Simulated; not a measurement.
**HfN: single-point calculation**

- system: HfN (2 atoms in the cell)
- method: DFT, PBE, all-electron datasets made for the crystal

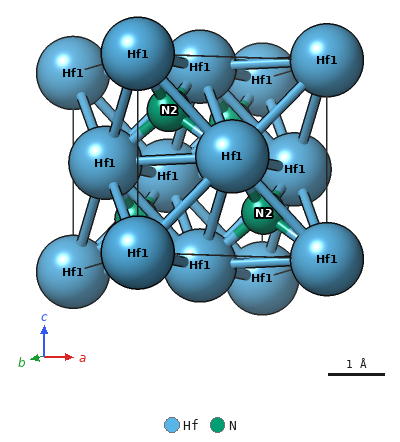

Figure 1. The structure as given in the input (ball-and-stick view of the cell 4 times as large as that of the calculation, set on its symmetry axes, seen at an oblique angle; atoms are numbered from 1 in the order of the input). An atom can appear more than once, as a periodic image. Near neighbours in the periodic cell (some may lie outside the picture): Hf has 12 Hf at 2.56 Å and 4 N at 1.57 Å; N has 4 Hf at 1.57 Å.

The input
```yaml
crystal:
  lattice:
    - [0.0, 1.8109980798, 1.8109980798]
    - [1.8109980798, 0.0, 1.8109980798]
    - [1.8109980798, 1.8109980798, 0.0]
  atoms:
    - { symbol: Hf, position: [0.0, 0.0, 0.0], spin: 2.0 }
    - { symbol: "N", position: [0.25, 0.25, 0.25] }
kpoints:
  mp_grid: { grid: [14, 14, 14] }
scf:
  occupations: { method: fermi_dirac, width: 0.08 }
  max_iter: 50
hamiltonian:
  xc: pbe
  pseudopotentials: { kind: all_electron, datasets: crystal }
output:
  forces: true
  stress: true
  eigenvalues: true
```

Launched with:
```bash
dft run input.yaml --threads 1 --pin off --max-ram 2048MiB --backend cpu --events-out ev --progress --plain --runs-dir out
```

Output
```
Error: inconsistent input (magnetization.spin_polarized): false but per-atom `spin:`, `per_species`, `initial_magnetization`, `magnetic_field`, or `spin_locking` is set
```

What the run reported

| quantity | value |
| --- | --- |
| outcome | refused by the program |
| space group (tolerance 0.01 Å) | F-43m (216) |
| hardware | 1 thread of Arm Neoverse V1, 112 GiB of memory available, shared host |

This input holds a deliberate fault: a moment without spin polarisation (`magnetization` and `crystal.atoms[0].spin`). The program refused the input: “inconsistent input (magnetization.spin_polarized): false but per-atom `spin:`, `per_species`, `initial_magnetization`, `magnetic_field`, or `spin_locking` is set”

Cost: the run behind this (2 atoms in its input) lasted 0.03 s of wall time on one thread of Arm Neoverse V1. The machine was shared, and the program was a development build.
